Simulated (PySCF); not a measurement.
**Spin–spin coupling calculation of C$_{3}$H$_{10}$BN**

- system: C$_{3}$H$_{10}$BN, SMILES CBN(C)C
- method: WP04/IGLO-II indirect spin-spin coupling, non-relativistic, gas phase (PySCF 2.14.0)

The run did not end well. The geometry comes from this level: GFN2-xTB.

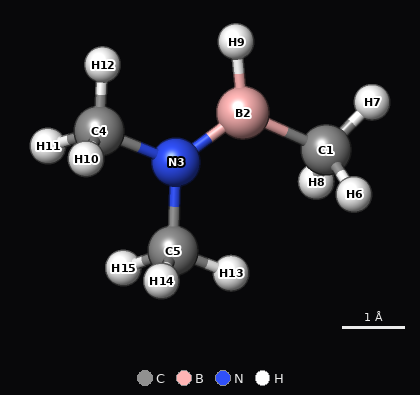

Fig. 1: The input geometry (ball-and-stick view, seen at a tilt; atoms are numbered from 1 in the order of the input). Bond lengths as drawn: B–C 1.59 Å, B–H 1.18 Å, B–N 1.38 Å, C–H 1.08 to 1.10 Å and C–N 1.45 Å.

### The input
```
{"job": {"kind": "j", "xc": "WP04", "basis": "IGLO-II", "scf": {"diis": false, "guess": "1e", "max_cycle": 87}}, "charge": 0, "multiplicity": 1}
C      2.022950    -0.084573    -0.687806
B      0.954584    -0.308179     0.469156
N     -0.389244    -0.035822     0.285145
C     -1.391453    -0.223296     1.309668
C     -0.978088     0.467914    -0.934773
H      1.799353    -0.684555    -1.569335
H      3.028489    -0.349491    -0.371169
H      2.055751     0.954293    -1.014576
H      1.285748    -0.715003     1.520912
H     -2.152354    -0.937803     0.978150
H     -1.893080     0.723696     1.536161
H     -0.929608    -0.600750     2.217611
H     -0.214929     0.603274    -1.693891
H     -1.731580    -0.230980    -1.313146
H     -1.470952     1.429265    -0.754019
```

The first line tells a small driver script what to run in PySCF; the rest is the geometry in Å.

Run on 1 CPU thread, shared host.

Command:
```bash
OMP_NUM_THREADS=1 python <driver script> task.json out
```

### Log
```
final grid: 109544 points
cycle   1  E = -102.6612906458  dE =  3.250e+01  |g| = 1.217e+01  |ddm| = 1.072e+02
cycle   2  E = -93.9338789883  dE =  8.727e+00  |g| = 1.542e+01  |ddm| = 1.076e+02
cycle   3  E = -39.6107559272  dE =  5.432e+01  |g| = 2.425e+01  |ddm| = 4.509e+01
cycle   4  E = -94.9345703548  dE = -5.532e+01  |g| = 1.520e+01  |ddm| = 4.518e+01
cycle   5  E = -39.8601766412  dE =  5.507e+01  |g| = 2.429e+01  |ddm| = 4.652e+01
cycle   6  E = -94.9574909562  dE = -5.510e+01  |g| = 1.520e+01  |ddm| = 4.652e+01
cycle   7  E = 11.1662281791  dE =  1.061e+02  |g| = 2.526e+01  |ddm| = 4.895e+01
cycle   8  E = -68.8957027588  dE = -8.006e+01  |g| = 2.042e+01  |ddm| = 4.873e+01
cycle   9  E = 13.0410826635  dE =  8.194e+01  |g| = 2.539e+01  |ddm| = 5.154e+01
cycle  10  E = -69.3337476405  dE = -8.237e+01  |g| = 2.014e+01  |ddm| = 5.153e+01
[... 67 cycles left out ...]
cycle  78  E = -69.3345347597  dE = -8.240e+01  |g| = 2.014e+01  |ddm| = 5.157e+01
cycle  79  E = 13.0697208963  dE =  8.240e+01  |g| = 2.539e+01  |ddm| = 5.157e+01
cycle  80  E = -69.3345347597  dE = -8.240e+01  |g| = 2.014e+01  |ddm| = 5.157e+01
cycle  81  E = 13.0697208963  dE =  8.240e+01  |g| = 2.539e+01  |ddm| = 5.157e+01
cycle  82  E = -69.3345347597  dE = -8.240e+01  |g| = 2.014e+01  |ddm| = 5.157e+01
cycle  83  E = 13.0697208963  dE =  8.240e+01  |g| = 2.539e+01  |ddm| = 5.157e+01
cycle  84  E = -69.3345347597  dE = -8.240e+01  |g| = 2.014e+01  |ddm| = 5.157e+01
cycle  85  E = 13.0697208963  dE =  8.240e+01  |g| = 2.539e+01  |ddm| = 5.157e+01
cycle  86  E = -69.3345347597  dE = -8.240e+01  |g| = 2.014e+01  |ddm| = 5.157e+01
cycle  87  E = 13.0697208963  dE =  8.240e+01  |g| = 2.539e+01  |ddm| = 5.157e+01
SCF not converged, last energy = 13.0697208963
```

### What the run reported

- outcome: not converged
- total energy: 13.069721 hartree
- HOMO: −44.18 eV
- LUMO: −42.49 eV
- dipole moment: 355.61 D
- wall time: 56 s
- peak memory: 0.62 GiB

Some settings of this run were drawn to be unusual or wrong. The run did not converge. At least one of its steps failed, so the values that rest on that step are not results.

Hardware: one thread of Arm Neoverse V2. The machine was shared with other jobs.
